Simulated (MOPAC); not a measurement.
**PM6-D3H4 run of CH4AlSe (SMILES [CH3][Al][SeH])**

Aim: the vertical ionisation energy of CH4AlSe at PM6-D3H4, from 2 runs. 

The results are computed with MOPAC 23.2.5.

9 further runs of the same task are left out: 9 set aside as unsound or not needed.

### Step 1. The molecule

CH4AlSe: 7 atoms, total charge 0, spin state doublet. As SMILES, `[CH3][Al][SeH]`. The shape was relaxed beforehand at PM6-D3H4. This is one conformer, not always the lowest.

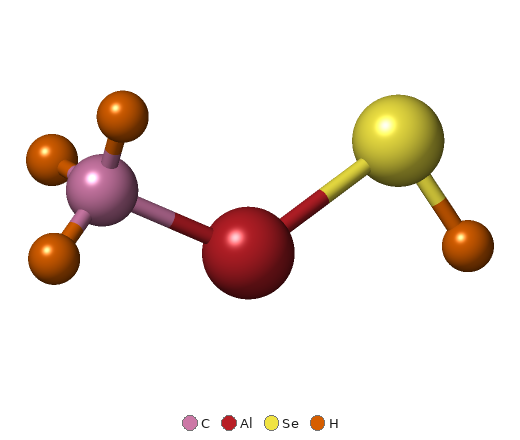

The structure, seen from a chosen angle (carbon pink, aluminium red, selenium yellow, hydrogen orange).

### Step 2. Vibrational wavenumbers at PM6-D3H4

ch4alse.mop reads:

```
PM6-D3H4 THERMO UHF FORCE AUX(PRECISION=9) THREADS=1
CH4AlSe

C -1.268196 1 0.373930 1 -0.304755 1
Al 0.181295 1 -0.506899 1 0.656616 1
Se 2.451901 1 -0.365107 1 0.056316 1
H -1.375960 1 -0.134342 1 -1.285817 1
H -0.981619 1 1.437211 1 -0.444834 1
H -2.202760 1 0.291321 1 0.283542 1
H 2.812294 1 -1.241541 1 1.185164 1
```

Launch:

```bash
mopac ch4alse.mop
```

ch4alse.out:

```text
MOPAC v23.2.5
PM6-D3H4 CALCULATION RESULTS
[...]
           Empirical Formula: C H4 Al Se  =     7 atoms
      MOLECULAR POINT GROUP   :   C1
[...]
 DIPOLE           X         Y         Z       TOTAL
 POINT-CHG.    -0.135    -2.067    -0.013     2.072
 HYBRID        -0.292     0.080    -0.007     0.303
 SUM           -0.427    -1.987    -0.020     2.032
          GRADIENT NORM =   0.06704
[...]
          ZERO POINT ENERGY      27.169 KCAL/MOL
[...]
 FREQUENCY            23.70         C 1 -- H 6         +34.2% (999.0%)      0.3%
[...]
 FREQUENCY           153.14         C 1 -- Al2         +27.7% (373.1%)      1.6%
[...]
 FREQUENCY          2481.31         Se3 -- H 7        +100.0% (100.0%)    100.0%
[...]
 FREQUENCY          2680.12         C 1 -- H 4         +51.3% ( 74.2%)     98.5%
[...]
 FREQUENCY          2686.66         C 1 -- H 6         +62.6% ( 82.0%)     99.6%
[...]
 FREQUENCY          2851.43         C 1 -- H 6         +36.5% ( 56.8%)     98.4%
[...]
   TEMP. (K)   PARTITION FUNCTION   H.O.F.    ENTHALPY  HEAT CAPACITY ENTROPY
                                   KCAL/MOL   CAL/MOLE    CAL/K/MOL  CAL/K/MOL
 298.00  VIB.     0.3527D+02                  1649.4099     9.6593    12.6152
         ROT.     0.8998D+05                   888.2803     2.9808    25.6495
         INT.     0.3173D+07                  2537.6902    12.6401    38.2646
         TRA.     0.1303D+28                  1480.4672     4.9680    40.3081
         TOT.                       24.409    4018.1574    17.6081    78.5728
 200.00  VIB.     0.1342D+02                   836.4761     6.9677     9.3429
         ROT.     0.4947D+05                   596.1613     2.9808    24.4608
[...]
           FORCE CONSTANT IN CARTESIAN COORDINATES (Millidynes/A)
    ATOM   CHEMICAL       X               Y               Z
   NUMBER   SYMBOL  FORCE CONSTANT  FORCE CONSTANT  FORCE CONSTANT
      1       C        5.743991        5.853072        5.629246
      2      Al        5.360665        2.663119        0.250411
      3      Se        3.457127        3.828547        0.012215
      4       H        0.968415        1.000567        3.448227
      5       H        0.975907        1.965409        2.483615
      6       H        1.060939        3.711910        0.721867
      7       H        2.621616        1.342093        0.019426
[...]
 * JOB ENDED NORMALLY *
[...]
```

Wall time 0.1 s (1 thread of Intel Xeon 6975P-C (Granite Rapids), shared host).

### Step 3. The singlet cation: a single-point energy at PM6-D3H4

ch4alse.mop reads:

```
1SCF DISP CHARGE=1 PM6-D3H4 AUX(PRECISION=6) T=10M THREADS=1
CH4AlSe energy

C     -1.268196 1     0.373930 1    -0.304755 1
Al     0.181295 1    -0.506899 1     0.656616 1
Se     2.451901 1    -0.365107 1     0.056316 1
H     -1.375960 1    -0.134342 1    -1.285817 1
H     -0.981619 1     1.437211 1    -0.444834 1
H     -2.202760 1     0.291321 1     0.283542 1
H      2.812294 1    -1.241541 1     1.185164 1
```

Launch:

```bash
mopac ch4alse.mop
```

ch4alse.out:

```text
MOPAC v23.2.5
PM6-D3H4 CALCULATION RESULTS
[...]
           Empirical Formula: C H4 Al Se  =     7 atoms
      MOLECULAR POINT GROUP   :   C1
[...]
     SCF FIELD WAS ACHIEVED
[...]
                              SUM =        195.06883 KCAL/MOL = FINAL HEAT OF FORMATION
          TOTAL ENERGY            =       -361.50271 EV
          ELECTRONIC ENERGY       =       -923.80526 EV
          CORE-CORE REPULSION     =        562.30254 EV
          COSMO AREA              =        121.25 SQUARE ANGSTROMS
          COSMO VOLUME            =        110.57 CUBIC ANGSTROMS
          IONIZATION POTENTIAL    =         13.342173 EV
          HOMO LUMO ENERGIES (EV) =        -13.342 -6.914
          NO. OF FILLED LEVELS    =          8
          MOLECULAR WEIGHT        =        121.9841         POINT GROUP:  C1
[...]
                             CARTESIAN COORDINATES
   1    C       -1.268196000     0.373930000    -0.304755000
   2   Al        0.181295000    -0.506899000     0.656616000
   3   Se        2.451901000    -0.365107000     0.056316000
   4    H       -1.375960000    -0.134342000    -1.285817000
   5    H       -0.981619000     1.437211000    -0.444834000
   6    H       -2.202760000     0.291321000     0.283542000
   7    H        2.812294000    -1.241541000     1.185164000
           Empirical Formula: C H4 Al Se  =     7 atoms
      MOLECULAR POINT GROUP   :   C1
[...]
              NET ATOMIC CHARGES AND DIPOLE CONTRIBUTIONS
  ATOM NO.   TYPE          CHARGE      No. of ELECS.   s-Pop       p-Pop       d-Pop
    1          C          -0.638572        4.6386     1.13284     3.50573
    2         Al           0.908024        2.0920     1.08787     0.96824     0.03587
    3         Se           0.013682        5.9863     1.98750     3.99882
    4          H           0.212483        0.7875     0.78752
    5          H           0.215853        0.7841     0.78415
    6          H           0.200639        0.7994     0.79936
    7          H           0.087890        0.9121     0.91211
 DIPOLE           X         Y         Z       TOTAL
 POINT-CHG.    -5.663    -0.789     2.084     6.085
 HYBRID        -0.506    -0.934     1.364     1.729
 SUM           -6.169    -1.724     3.448     7.274
[...]
 * JOB ENDED NORMALLY *
[...]
```

Run time: 0.04 s. Hardware: 1 thread of Intel Xeon 6975P-C (Granite Rapids), shared host.

### Step 4. Results

At PM6-D3H4:

| quantity | value |
| --- | --- |
| run 2, PM6-D3H4: heat of formation | 24.4 kcal/mol |
| run 2, PM6-D3H4: lowest harmonic wavenumber | 24 cm⁻¹ |
| run 2, PM6-D3H4: highest harmonic wavenumber | 2851 cm⁻¹ |
| run 2, PM6-D3H4: zero-point energy | 113.7 kJ/mol |
| singlet cation: total energy | -13.28498 Eh |
| singlet cation: HOMO energy | -13.34 eV |
| singlet cation: LUMO energy | -6.91 eV |
| singlet cation: HOMO–LUMO gap | 6.43 eV |
| singlet cation: dispersion energy | -1.11 kJ/mol |
| singlet cation: heat of formation | 195.1 kcal/mol |
| vertical ionisation energy (to the singlet cation) | 7.401 eV |

What this shows: The vertical ionisation energy comes to 7.40 eV (171 kcal/mol). Only the singlet of the ionised species was computed; a triplet could lie lower. All 15 modes (run 2, PM6-D3H4) are real, though the softest (24 cm⁻¹) is within numerical noise.
